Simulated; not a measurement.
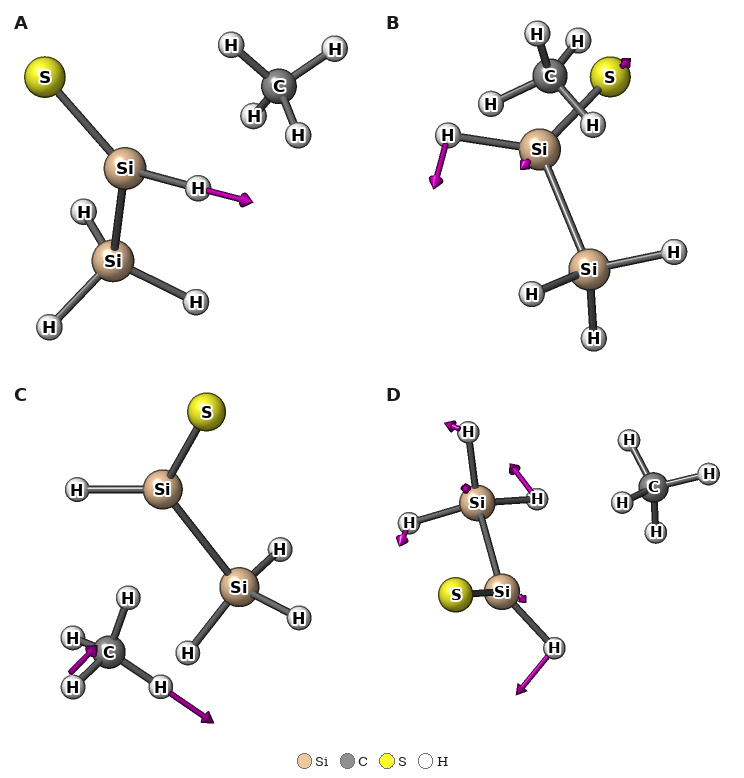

4 normal modes of one molecule or complex, as arrows. Harmonic vibrations computed with RKS PBE0-D4/def2-TZVP at a stationary point of the same level.

**Match the panels to the wavenumbers 412 cm⁻¹, 729 cm⁻¹, 2179 cm⁻¹, 3167 cm⁻¹.**

A: 2179 cm⁻¹, Si–H stretching
B: 729 cm⁻¹
C: 3167 cm⁻¹, out-of-phase stretching of 2 C–H bonds
D: 412 cm⁻¹

Time and hardware: the PBE0-D4/def2-TZVP vibrational analysis behind this (12 atoms in its input) took 2.1 min of wall time on 4 threads of Arm Neoverse V2. The host was shared, and the program was a development build.
